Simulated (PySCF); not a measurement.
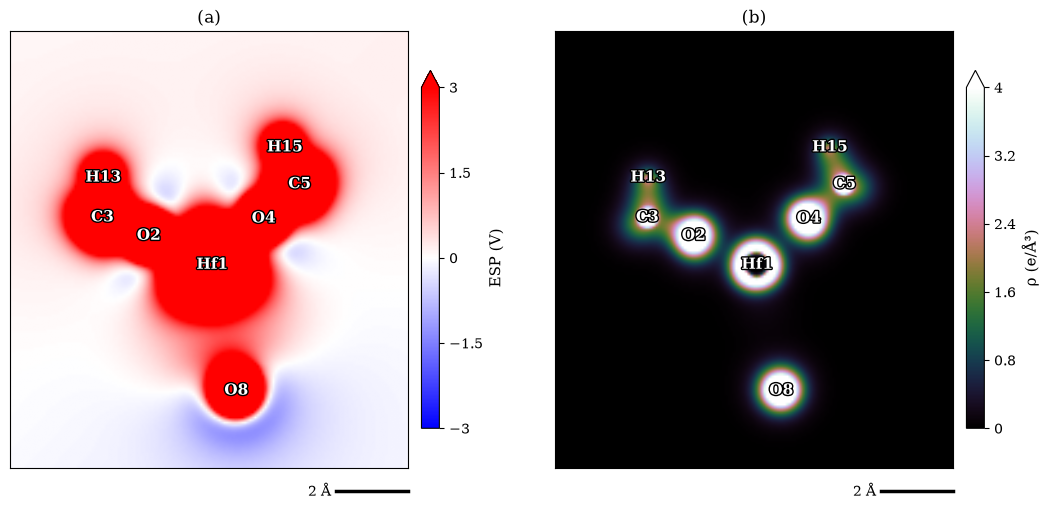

*C2H10HfO5Si2. (a) electrostatic potential; (b) electron density on the plane of atoms O2, C3 and H13.*

Geometry: PBE0-D3(BJ)/def2-SVP; core potentials replace the inner electrons of Hf.

Theory: PBE0/def2-SVPD, SCF density, gas phase, scalar-relativistic core potentials on the heavy atoms in PySCF.

Input

```
{"job": {"kind": "uv", "xc": "PBE0", "basis": "def2-SVPD", "ip": false, "nstates": 10}, "charge": 0, "multiplicity": 1}
Hf     0.225535     0.262805     0.203852
O     -0.389997     1.791329     1.206928
C     -0.901246     2.863614     1.916797
O      2.134028    -0.002183     0.299147
C      3.503392    -0.164106     0.402674
O     -0.742805    -1.369376     0.729741
Si    -1.692659    -2.463243    -0.076038
O     -1.835526    -1.965503    -1.656855
Si    -1.350693    -0.678404    -2.592862
O     -0.399887     0.312540    -1.664976
H     -1.427337     3.567639     1.247994
H     -1.621495     2.525145     2.682575
H     -0.097210     3.420237     2.430097
H      3.754866    -1.155104     0.820108
H      3.947576     0.603485     1.061263
H      3.988165    -0.082368    -0.586270
H     -1.053679    -3.807383    -0.057699
H     -3.049257    -2.507301     0.535254
H     -0.571395    -1.198872    -3.749038
H     -2.557957     0.061201    -3.053353
```

Command:

```sh
OMP_NUM_THREADS=1 python probes_run.py task.json out
```

**Read the bonding off the picture.**

- The plane passes through Hf, O, C and H nuclei.
- C–O (1.38 Å): ρ is about 2.1 e/Å³ halfway, with its minimum of 1.8 e/Å³ about 0.5 Å from C.
- Hf–O (1.93 Å): ρ at the midpoint is about 0.83 e/Å³.
- C–H (1.10 Å): ρ is about 1.9 e/Å³ halfway.
- Outside the dense part of the molecule the potential is most negative (−1.3 V) near O8.

Cost: the TDDFT PBE0/def2-SVPD run behind this (20 atoms in its input) took 2.9 min of wall time on one thread of Arm Neoverse V2, with a peak memory of 1.5 GiB. The host was shared, so the time is rough.
